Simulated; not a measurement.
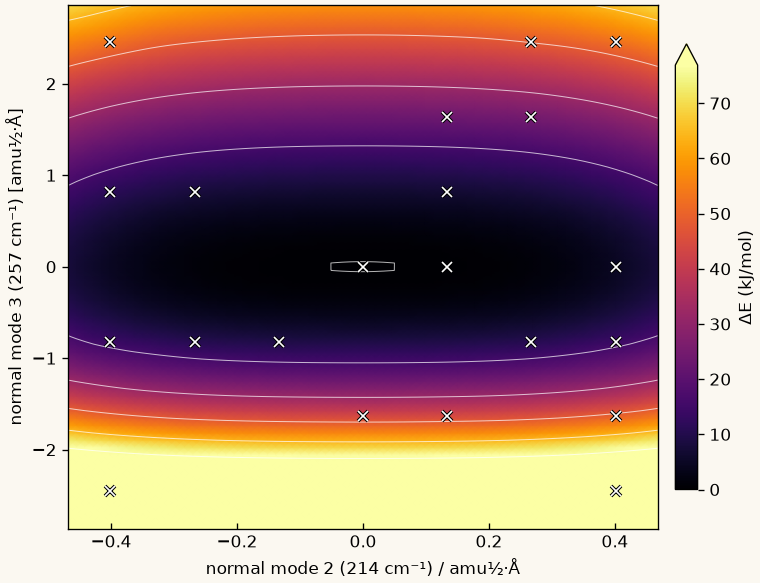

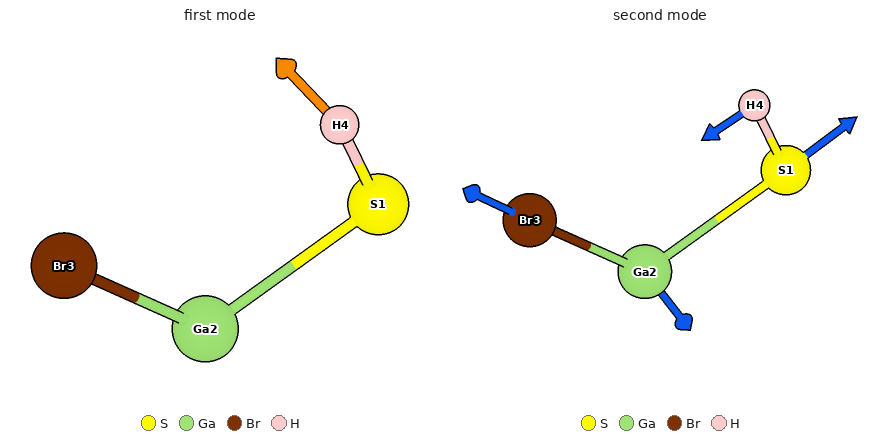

Energy landscape of BrGaHS, SMILES [SH][Ga][Br], spin multiplicity 2. The first coordinate is: normal mode 2 (214 cm⁻¹); the second: normal mode 3 (257 cm⁻¹). Nothing is relaxed (straight displacements along the two mass-weighted modes). The grid has 15 × 15 points; 123 points were computed and 81 follow by symmetry. At 21 points there is no value. Points are written as (first, second). Energies are in kJ/mol, from the lowest grid point. All numbers below come from UKS PBE-D4/def2-SVP.

In the figure: a smooth colour map with a few white contour lines, crosses at grid points without a value, one colour for all values above the top of the scale. Between grid points the surface is interpolated. The second picture is the reference structure; its two panels give the patterns of the first and the second mode as arrows.

**Where are the wells?**

The lowest grid point is at (−0.067 amu½·Å, 0.00 amu½·Å). The smooth surface has its minimum beside a grid point that was not computed. The same energy is found at (0.067 amu½·Å, 0.00 amu½·Å). Some other grid points that lie below all their computed neighbours, which need not make them true minima: (0.201 amu½·Å, 0.00 amu½·Å) (0.5 kJ/mol higher). The highest grid point, (−0.468 amu½·Å, −2.87 amu½·Å), lies 191 kJ/mol above the lowest.

The input of one point:

```yaml
crystal:
  periodic: [false, false, false]
  atoms:
    - { symbol: S, position_ang: [-0.723121, 1.271608, -0.722471] }
    - { symbol: Ga, position_ang: [-0.757244, -0.94311, -0.223716] }
    - { symbol: Br, position_ang: [1.06045, -1.790104, 1.00688] }
    - { symbol: H, position_ang: [0.505303, 1.388948, -0.133727] }
magnetization:
  spin_polarized: true
  initial_magnetization: 1
basis:
  gaussian: { orbitals: def2-SVP }
hamiltonian:
  xc: pbe
  dispersion: d4
output:
  forces: true
```

Each point was launched as `dft run input.yaml --threads 1 --pin off --max-ram 2560MiB --backend cpu --events-out ev --progress --plain --runs-dir out`. Time for the 123 points that were run: 14 min on 1 thread of Intel(R) Xeon(R) Platinum 8488C (Sapphire Rapids) (shared host).
